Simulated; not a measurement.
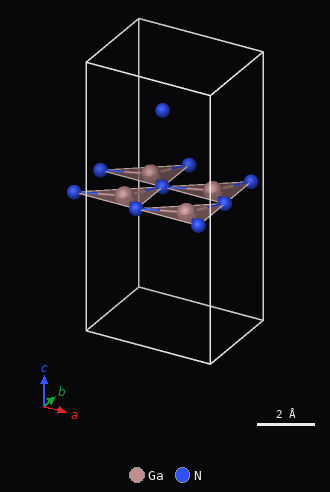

Figure 1. The structure as given in the input (polyhedral view of the cell of the calculation, with the vacuum cut short, seen slightly off an axis; polyhedra are completed across the faces of the cell).

## Single-point calculation of Ga$_{4}$N$_{5}$

- system: Ga$_{4}$N$_{5}$ (slab, 9 atoms in the cell)
- method: DFT, PBE, dispersion d3bj, plane waves, PAW, PAW set soft_1, spin-polarised

Figures and captions count atoms from 1; the log counts them from 0 in places.

The input
```yaml
crystal:
  lattice:
    - [6.4131456561, -1.0e-10, 0.0]
    - [-3.206572828, 5.5539470564, 0.0]
    - [0.0, 0.0, 15.5]
  atoms:
    - { symbol: Ga, position: [0.1666666667, 0.3333333333, 0.2580645161] }
    - { symbol: Ga, position: [0.1666666667, 0.8333333333, 0.2580645161] }
    - { symbol: Ga, position: [0.6666666667, 0.3333333333, 0.2580645161] }
    - { symbol: Ga, position: [0.6666666667, 0.8333333333, 0.2580645161] }
    - { symbol: "N", position: [0.3333333333, 0.1666666667, 0.2580645161] }
    - { symbol: "N", position: [0.3333333333, 0.6666666667, 0.2580645161] }
    - { symbol: "N", position: [0.8333333333, 0.1666666667, 0.2580645161] }
    - { symbol: "N", position: [0.8333333333, 0.6666666667, 0.2580645161] }
    - { symbol: "N", position: [0.3333333333, 0.6666666667, 0.4381095313], spin: 3.0 }
kpoints:
  mp_grid: { grid: [6, 6, 1] }
hamiltonian:
  xc: pbe
  pseudopotentials: { kind: paw, paw: { folder: soft_1 } }
  dispersion: d3bj
scf:
  occupations: { method: gaussian, width: 0.05 }
  lower_state_search: standard
  algorithm: density_mixing
output:
  forces: true
  eigenvalues: true
magnetization:
  spin_polarized: true
efield:
  axis: 3
  dipole_correction: true
  ramp_width: 0.04
```

Hardware: 2 threads of AMD EPYC (Zen 5), 32 GiB of memory available, shared host.

Launch command:
```bash
dft run input.yaml --threads 2 --pin off --max-ram 6144MiB --backend cpu --events-out ev --progress --plain --runs-dir out
```

What the program printed
```
Engine: dft, x86_64-unknown-linux-gnu
Pseudopotentials: kind: paw
Pseudopotential: Ga, paw, valence charge 13, recommended cutoff 420 eV (normal), [file]
Pseudopotential: N, paw, valence charge 5, recommended cutoff 420 eV (normal), [file]
Functional definition: PBE
  parameter kappa = 0.804
  parameter beta = 0.06672455060314922
  exchange = pbe_x(kappa = kappa, mu = beta*pi^2/3)
  correlation = pbe_c(beta = beta)
Crystal: 9 atoms, lattice volume = 552.083 Å³
Basis set: ecut = 420 eV, 10863 PW (Γ), exchange–correlation on 90×90×216 points (8 copies of the dense FFT grid, shifted against one another)
Bands: 49, of which v1, the nominal top of the filled ones, is band 39 counted from 1 (38 counted from 0)
Symmetry: 6 space group operations
k-points: 7 of 36 (time reversal used)
Non-local potential: Ga, projectors of the file, l = 0: 2, l = 1: 2, l = 2: 3, l = 3: 1
Non-local potential: N, projectors of the file, l = 0: 2, l = 1: 2, l = 2: 1
PAW form: soft (Blöchl's): semilocal exchange-correlation on the pseudo side does not see the compensation charge
PAW one-centre angular grid: Ga, 590 points (default); XC on 64 Gauss nodes
PAW one-centre angular grid: N, 110 points (default); XC on 64 Gauss nodes
Starting moments: Σ|m| = 3 μB on 1 of 9 sites
Initial wavefunctions: pseudopotential atomic-orbital guess
Functional: x = pbe(κ = 0.804, μ = 0.2195149727645171), c = pbe(β = 0.06672455060314922)
SCF iter   1: F=—  HF=-17059.613191 eV  |F-HF|=—  |Δ(HF+E_count)|=         —  Δρ=3.81e-2 (↑3.81e-2 ↓3.77e-2)  dr2=4.10e1  dr2_m=1.23e-2  M=3.000 μB ∫|m|=3.005 μB  β_m=0.30  ethr=3.10e-3  p=-0.000 e·Å  D=-2.88e-6 V/Å  ΔV_dip=0.00 eV  dr2_dipole=4.76e-4  V_vac-E_F(+/−)=7.52/7.52 eV  ⟨swp⟩=8.0  Hψ=2941  notcnv=0
efield: sawtooth ramp at fractional position 0.8281 (placed from the atoms, in the widest stretch of the axis that holds none; the zero of the levels goes with the place), width 0.0400; the density the first Hamiltonian is built on has a dipole p = -0.000 e·Å; the dipole correction subtracts the counter field D = -2.88e-6 V/Å, which shifts the + side's vacuum level by +0.00 eV against the − side's; the planar-averaged density in the ramp window peaks in size at 1.0e-5 e/Å³
preconditioner: auto → Resta (q_TF=auto, 1.965 Å⁻¹)  ε∞=1.9  [insulator: Δε(μ)=2.705 eV  Ē_g=14.826 eV  σ=0.050 eV  W_gap=1.00  n_scr=56 (ndim 8)  ℏωp=13.9 eV  f_vac=0.670  D(μ)=0.00/eV (n_scr^D=0)  ε∞_Penn≈1.9  vacuum switching on, ρ_ref=1.6e-2 e/Å³]
spin=Collinear: Resta preconditioning applied to the charge; magnetization (m = ρ↑ − ρ↓) channel mixes plain (no charge-response kernel on spin).
SCF iter   2: F=—  HF=-17049.096258 eV  |F-HF|=—  |Δ(HF+E_count)|=    1.05e1  Δρ=1.22e-2 (↑1.22e-2 ↓1.20e-2)  dr2=3.47e0  dr2_m=1.02e-2  M=3.000 μB ∫|m|=3.009 μB  β_m=0.30  ethr=3.10e-3  p=0.001 e·Å  D=4.84e-4 V/Å  ΔV_dip=-0.01 eV  dr2_dipole=1.35e-3  V_vac-E_F(+/−)=5.96/5.97 eV  ⟨swp⟩=3.1  Hψ=1616  notcnv=0  defer=66  κ⁻¹=1.0e0(r=1)
SCF iter   3: F=—  HF=-17048.479034 eV  |F-HF|=—  |Δ(HF+E_count)|=   6.17e-1  Δρ=8.15e-3 (↑7.68e-3 ↓8.15e-3)  dr2=6.78e-1  dr2_m=1.04e-2  M=3.000 μB ∫|m|=3.011 μB  β_m=0.30  ethr=3.10e-3  p=-0.029 e·Å  D=-9.52e-3 V/Å  ΔV_dip=0.15 eV  dr2_dipole=2.75e-3  V_vac-E_F(+/−)=5.29/5.14 eV  ⟨swp⟩=2.4  Hψ=1044  notcnv=0  defer=67  κ⁻¹=6.8e-3(r=2)
SCF iter   4: F=—  HF=-17048.433997 eV  |F-HF|=—  |Δ(HF+E_count)|=   4.50e-2  Δρ=2.27e-3 (↑2.27e-3 ↓1.45e-3)  dr2=7.20e-2  dr2_m=6.91e-3  M=3.000 μB ∫|m|=3.014 μB  β_m=0.30  ethr=8.80e-4  p=-0.113 e·Å  D=-3.71e-2 V/Å  ΔV_dip=0.58 eV  dr2_dipole=6.90e-4  V_vac-E_F(+/−)=5.07/4.49 eV  ⟨swp⟩=2.8  Hψ=1122  notcnv=0  defer=67  κ⁻¹=4.9e-4(r=3)
SCF iter   5: F=—  HF=-17048.430261 eV  |F-HF|=—  |Δ(HF+E_count)|=   3.74e-3  Δρ=1.38e-3 (↑1.38e-3 ↓1.00e-3)  dr2=1.05e-2  dr2_m=4.93e-3  M=3.000 μB ∫|m|=3.017 μB  β_m=0.30  ethr=9.35e-5  p=-0.112 e·Å  D=-3.68e-2 V/Å  ΔV_dip=0.57 eV  dr2_dipole=6.40e-5  V_vac-E_F(+/−)=5.00/4.43 eV  ⟨swp⟩=2.5  Hψ=869  notcnv=0  defer=64  κ⁻¹=1.6e-4(r=4)
SCF iter   6: F=—  HF=-17048.434839 eV  |F-HF|=—  |Δ(HF+E_count)|=   4.58e-3  Δρ=8.97e-4 (↑8.97e-4 ↓8.31e-4)  dr2=1.49e-3  dr2_m=3.17e-3  M=3.000 μB ∫|m|=3.019 μB  β_m=0.30  ethr=1.36e-5  p=-0.114 e·Å  D=-3.74e-2 V/Å  ΔV_dip=0.58 eV  dr2_dipole=1.50e-5  V_vac-E_F(+/−)=5.00/4.42 eV  ⟨swp⟩=3.1  Hψ=1238  notcnv=0  defer=63  κ⁻¹=2.2e-5(r=5)
SCF iter   7: F=—  HF=-17048.438013 eV  |F-HF|=—  |Δ(HF+E_count)|=   3.17e-3  Δρ=6.87e-4 (↑6.05e-4 ↓6.87e-4)  dr2=5.33e-4  dr2_m=1.93e-3  M=3.000 μB ∫|m|=3.021 μB  β_m=0.30  ethr=1.94e-6  p=-0.119 e·Å  D=-3.91e-2 V/Å  ΔV_dip=0.61 eV  dr2_dipole=2.70e-5  V_vac-E_F(+/−)=5.02/4.41 eV  ⟨swp⟩=2.5  Hψ=1148  notcnv=0  defer=63  κ⁻¹=5.6e-6(r=6)
SCF iter   8: F=—  HF=-17048.439475 eV  |F-HF|=—  |Δ(HF+E_count)|=   1.46e-3  Δρ=4.87e-4 (↑4.50e-4 ↓4.87e-4)  dr2=4.94e-5  dr2_m=1.10e-3  M=3.000 μB ∫|m|=3.023 μB  β_m=1.20  ethr=6.92e-7  p=-0.126 e·Å  D=-4.13e-2 V/Å  ΔV_dip=0.64 eV  dr2_dipole=9.72e-8  V_vac-E_F(+/−)=5.04/4.40 eV  ⟨swp⟩=2.4  Hψ=1162  notcnv=0  defer=63
Mixer restart at iter 8: flushing history
spin-set hold released at iteration 8 (site moments contracting): the magnetisation degrees of freedom join the quasi-Newton model from the next iteration; the mixer history was flushed
SCF iter   9: F=—  HF=-17048.440877 eV  |F-HF|=—  |Δ(HF+E_count)|=   1.40e-3  Δρ=1.64e-4 (↑6.53e-5 ↓1.64e-4)  dr2=2.52e-4  dr2_m=4.28e-5  M=3.000 μB ∫|m|=3.030 μB  β_m=0.37  ethr=6.41e-8  p=-0.126 e·Å  D=-4.14e-2 V/Å  ΔV_dip=0.64 eV  dr2_dipole=3.14e-5  V_vac-E_F(+/−)=5.04/4.40 eV  ⟨swp⟩=3.0  Hψ=1564  notcnv=0  defer=63
density mixer auto → msr1: gapped (density of states about μ 0.12 of a free-electron gas's, 56 screened modes)
SCF iter  10: F=—  HF=-17048.440882 eV  |F-HF|=—  |Δ(HF+E_count)|=   4.85e-6  Δρ=9.16e-5 (↑9.16e-5 ↓8.54e-5)  dr2=5.23e-5  dr2_m=2.56e-5  M=3.000 μB ∫|m|=3.032 μB  β_m=0.51  ethr=6.41e-8  p=-0.131 e·Å  D=-4.29e-2 V/Å  ΔV_dip=0.66 eV  dr2_dipole=3.23e-7  V_vac-E_F(+/−)=5.06/4.39 eV  ⟨swp⟩=2.5  Hψ=1194  notcnv=0  defer=63
SCF iter  11: F=—  HF=-17048.440974 eV  |F-HF|=—  |Δ(HF+E_count)|=   9.23e-5  Δρ=6.32e-5 (↑6.32e-5 ↓5.06e-5)  dr2=6.64e-5  dr2_m=5.64e-6  M=3.000 μB ∫|m|=3.033 μB  β_m=0.53  ethr=6.41e-8  p=-0.131 e·Å  D=-4.31e-2 V/Å  ΔV_dip=0.67 eV  dr2_dipole=1.47e-6  V_vac-E_F(+/−)=5.06/4.39 eV  ⟨swp⟩=2.1  Hψ=1164  notcnv=0  defer=63
SCF iter  12: F=—  HF=-17048.440988 eV  |F-HF|=—  |Δ(HF+E_count)|=   1.32e-5  Δρ=1.93e-5 (↑1.93e-5 ↓1.59e-5)  dr2=5.63e-6  dr2_m=5.24e-7  M=3.000 μB ∫|m|=3.032 μB  β_m=0.50  ethr=6.41e-8  p=-0.132 e·Å  D=-4.32e-2 V/Å  ΔV_dip=0.67 eV  dr2_dipole=1.60e-8  V_vac-E_F(+/−)=5.06/4.39 eV  ⟨swp⟩=2.0  Hψ=1142  notcnv=0  defer=63
SCF iter  13: F=—  HF=-17048.440987 eV  |F-HF|=—  |Δ(HF+E_count)|=   3.19e-7  Δρ=7.22e-6 (↑5.61e-6 ↓7.22e-6)  dr2=2.56e-7  dr2_m=1.43e-7  M=3.000 μB ∫|m|=3.032 μB  β_m=0.59  ethr=7.31e-9  p=-0.132 e·Å  D=-4.33e-2 V/Å  ΔV_dip=0.67 eV  dr2_dipole=1.45e-8  V_vac-E_F(+/−)=5.06/4.39 eV  ⟨swp⟩=2.0  Hψ=995  notcnv=0  defer=63
iter 14 did not close the SCF: its close was put off for a magnetic moment that had not settled (scf_convergence_deferred on its scf_iter line)
SCF iter  14: F=-17048.440987 eV  HF=-17048.440987 eV  |F-HF|=5.23e-8  |Δ(HF+E_count)|=   1.01e-7  Δρ=3.32e-6 (↑2.59e-6 ↓3.32e-6)  dr2=8.41e-8  dr2_m=2.46e-8  M=3.000 μB ∫|m|=3.032 μB  β_m=0.57  ethr=1.30e-10  p=-0.132 e·Å  D=-4.32e-2 V/Å  ΔV_dip=0.67 eV  dr2_dipole=1.48e-9  V_vac-E_F(+/−)=5.06/4.39 eV  ⟨swp⟩=15.1  Hψ=3550  notcnv=0
SCF iter  15: F=-17048.440987 eV  HF=-17048.440987 eV  |F-HF|=4.68e-9  |Δ(HF+E_count)|=  8.29e-10  Δρ=1.19e-6 (↑1.19e-6 ↓1.07e-6)  dr2=1.57e-9  dr2_m=6.10e-9  M=3.000 μB ∫|m|=3.033 μB  ethr=1.09e-10  p=-0.132 e·Å  D=-4.32e-2 V/Å  ΔV_dip=0.67 eV  dr2_dipole=1.02e-11  V_vac-E_F(+/−)=5.06/4.39 eV  ⟨swp⟩=2.7  Hψ=2286  notcnv=0
SCF 1 converged in 15 iterations: F = -17048.440987 eV  dr2 = 1.57e-9
  greatest PAW one-centre occupation: 0.996 electrons in one spin orbital (limit 2), on the Ga atom at site 3 (counted from 0), in its partial waves of l = 2
```

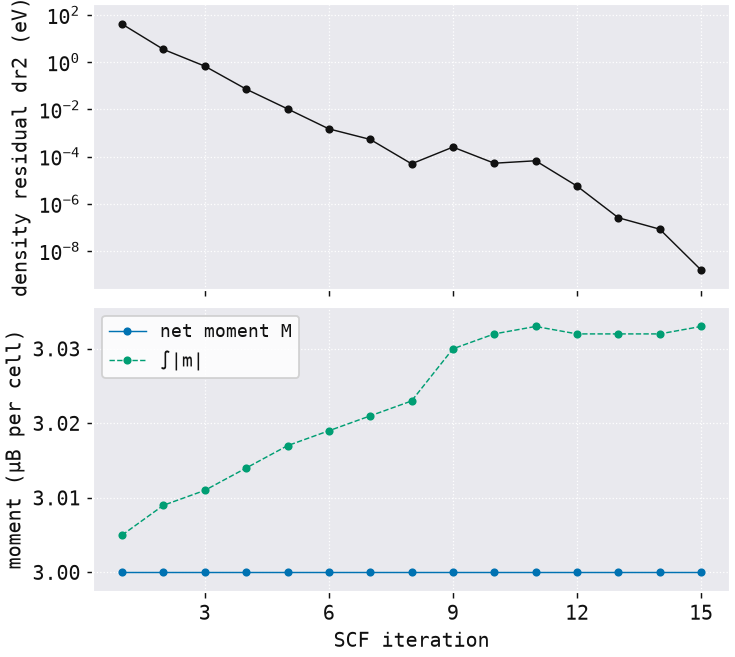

Figure 2. Convergence of the self-consistent field: density residual dr2 and magnetic moment against the SCF iteration. The residual comes down, with one marked jump up, by a factor of about 5, at step 9. The net moment stays at 3.0 μB per cell.

```
SCF converged after 15 iterations
Magnetization: 3.0000 μB (40.0000 up, 37.0000 down)
Absolute magnetization: 3.0326 μB (∫|ρ↑−ρ↓|, with the PAW one-centre terms)
Spin contamination: 0.0042 ħ² per cell (⟨S²⟩ above its minimum at these occupations)
Per-site moments (μB) at R_I (Å): [(0.0003570206636483207, 0.7636677202482913), (0.00035702066364816116, 0.763667720248291), (9.707513167617382e-5, 0.7636677202482914), (0.00035702066364821456, 0.7636677202482911), (0.005309291284084826, 0.763667720248291), (0.08879455866947504, 0.7636677202482914), (0.00530929128408489, 0.7636677202482911), (0.005309291284084898, 0.7636677202482914), (2.5659891597167097, 1.1511628159350005)]
Free energy (F): -17048.440987 eV
Harris-Foulkes:  -17048.440987 eV  (|F-HF|=4.68e-9)
Internal energy: -17048.440987 eV  (E = F + TS)
E sigma→0 (E₀):  -17048.440987 eV
Fermi energy:    -2.085886 eV
Dipole field:    D = -0.043196 V/Å  (p = -0.131791 e·Å, saw-weighted, corrected)
Work function:   Φ+ = 5.0613 eV   Φ− = 4.3918 eV
Levels:          The Fermi level and band energies are counted from a zero that moves with the ramp; work functions are not
--- Per-component energies (eV) ---
  E_band       = -954.849036
  E_kinetic    = 1070.524669
  E_local      = -34250.958540  (includes V_loc(G=0)·N_el)
  E_nonlocal   = -184.929032
  E_hartree    = 17375.018739
  E_xc         = -540.637482
  E_vxc        = -587.117206  (∫ρ·V_xc dr)
  E_paw        = -8616.730615  (= ΣΔE_a)
  E_vpaw       = -1748.375802  (= ΣTr[D̂ρ^β])
  E_aug_tail   = 0.003432  (compensation charges beyond the density's cutoff)
  E_efield     = 0.002846  (sawtooth field / dipole correction)
  E_vefield    = -4.032617  (∫n·V_field dr)
  E_ewald      = 8100.064451
  E_disp       = -0.799456  (pairwise vdW)
  E_smearing   = -0.000000  (= −TS)
  E_closure    = -0.000000  (closes the sum)
  Σ components = -17048.440987   (vs F -17048.440987, Δ=0.00e0)
--- Forces (eV/Å), atoms counted from 1 ---
  atom   1  Ga    -0.00000000    -0.14719402     0.07959780
  atom   2  Ga    -0.12747376     0.07359701     0.07959780
  atom   3  Ga    -0.00000000    -0.00000000     0.06152693
  atom   4  Ga     0.12747376     0.07359701     0.07959780
  atom   5  N     -0.00693754    -0.00400539    -0.04199658
  atom   6  N     -0.00000000    -0.00000000    -0.17945634
  atom   7  N      0.00693754    -0.00400539    -0.04199658
  atom   8  N      0.00000000     0.00801079    -0.04199658
  atom   9  N     -0.00000000     0.00000000     0.00516266
  max |Σ_I F_I| component: 3.69e-5 eV/Å
--- Band table (eV; the first three rows and the last of 14) ---
  k-point 0 ↑: bands = ["-18.2955", "-17.7112", "-17.6305", "-17.6305", "-16.6581", "-16.3756", "-16.3756", "-16.2903", "-16.2903", "-16.2651", "-16.2461", "-16.2385", "-16.2385", "-16.1462", "-16.1426", "-16.1426", "-16.1116", "-16.1116", "-16.0725", "-16.0594", "-16.0594", "-15.4283", "-14.3170", "-14.2500", "-14.2500", "-9.0861", "-9.0861", "-9.0347", "-5.8350", "-5.2105", "-5.2105", "-5.0437", "-5.0395", "-5.0395", "-4.8476", "-3.2952", "-3.2952", "-3.2823", "-3.2823", "-3.1926", "-0.6824", "1.8566", "1.9177", "1.9177", "1.9208", "2.2266", "2.2989", "2.2989", "2.3707"]
  k-point 1 ↑: bands = ["-18.2435", "-17.7196", "-17.6425", "-17.6236", "-16.6577", "-16.3783", "-16.3561", "-16.3044", "-16.3042", "-16.2794", "-16.2423", "-16.2343", "-16.2323", "-16.1494", "-16.1476", "-16.1426", "-16.1182", "-16.1127", "-16.0884", "-16.0716", "-16.0647", "-15.3921", "-14.4354", "-14.2839", "-14.2467", "-8.9408", "-8.9083", "-8.6992", "-5.7640", "-5.4142", "-5.3695", "-5.1677", "-5.1472", "-4.9513", "-4.8193", "-3.8977", "-3.4723", "-3.4243", "-3.3078", "-3.2204", "-0.2255", "1.9539", "2.0056", "2.0182", "2.0782", "2.2609", "2.4037", "2.6454", "2.6873"]
  k-point 2 ↑: bands = ["-18.1069", "-17.7827", "-17.6510", "-17.6095", "-16.6568", "-16.3796", "-16.3363", "-16.3354", "-16.3128", "-16.3012", "-16.2336", "-16.2243", "-16.2136", "-16.1625", "-16.1586", "-16.1455", "-16.1412", "-16.1328", "-16.1149", "-16.0838", "-16.0734", "-15.2777", "-14.7620", "-14.2800", "-14.2405", "-8.5814", "-8.5408", "-7.7584", "-6.0317", "-5.9861", "-5.5982", "-5.2436", "-5.1722", "-5.0970", "-4.6929", "-4.6705", "-3.9066", "-3.7900", "-3.3329", "-3.2509", "0.5724", "1.9064", "2.1392", "2.1917", "2.2965", "2.4529", "2.8596", "3.3182", "3.3417"]
  k-point 6 ↓: bands = ["-17.8372", "-17.8026", "-17.8024", "-17.5438", "-16.3782", "-16.3719", "-16.3707", "-16.3325", "-16.2286", "-16.1999", "-16.1943", "-16.1941", "-16.1853", "-16.1775", "-16.1691", "-16.1682", "-16.1477", "-16.1292", "-16.1227", "-16.0690", "-14.9374", "-14.9065", "-14.9054", "-13.8922", "-12.3091", "-8.5295", "-7.2344", "-6.8746", "-6.8602", "-6.8504", "-4.9180", "-4.9012", "-4.8794", "-4.4217", "-4.3489", "-4.3424", "-2.9931", "-1.2222", "-1.2016", "-0.9255", "1.9053", "1.9207", "2.0576", "2.2066", "2.7528", "2.7657", "2.8665", "4.1252", "4.1257"]
```

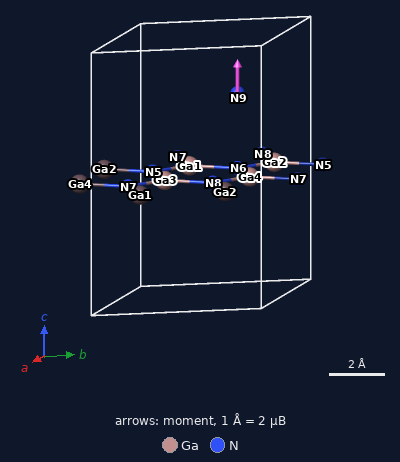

Figure 3. Magnetic moments of the sites as pink arrows (ball-and-stick view of the cell of the calculation, with the vacuum cut short, seen slightly off an axis; neighbours outside the cell are drawn fainter; atoms are numbered from 1 in the order of the input); small moments hardly show. The run is collinear, so the axis drawn is arbitrary. Site moments: N9 (2.57 μB); N6 (0.09 μB). They are counted near the atoms and needn't add up to the moment of the cell.

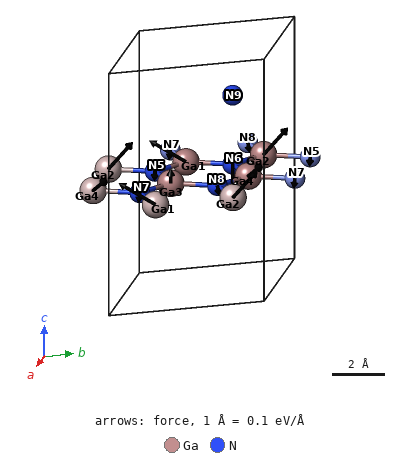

Figure 4. Forces on the atoms as black arrows (ball-and-stick view of the cell of the calculation, with the vacuum cut short, seen slightly off an axis; neighbours outside the cell are drawn fainter; atoms are numbered from 1 in the order of the input); the smallest are left out. The largest act on N6 (0.18 eV/Å); Ga1, Ga2, Ga4 (0.17 eV/Å); Ga3 (0.06 eV/Å). The geometry is not a stationary point of this energy.

Results in brief

```json
{"quantity": "outcome", "value": "converged"}
{"quantity": "electrons treated", "value": "77"}
{"quantity": "free energy", "value": "−17048.4410 eV"}
{"quantity": "Fermi energy", "value": "−2.086 eV"}
{"quantity": "gap on the k-point mesh", "value": "1.72 eV"}
{"quantity": "net moment of the cell", "value": "3.00 μB"}
{"quantity": "integrated absolute moment", "value": "3.03 μB"}
{"quantity": "largest force (length of the vector)", "value": "0.179 eV/Å"}
{"quantity": "wall time", "value": "8.5 s (CPU time 16 s)"}
{"quantity": "peak memory", "value": "0.95 GiB"}
```

Remarks

Settings chosen away from the usual ones: scf.lower_state_search set to standard; scf.algorithm set to density_mixing; basis.ecutwfc removed. The program warns: the state was not tested for a lower one.
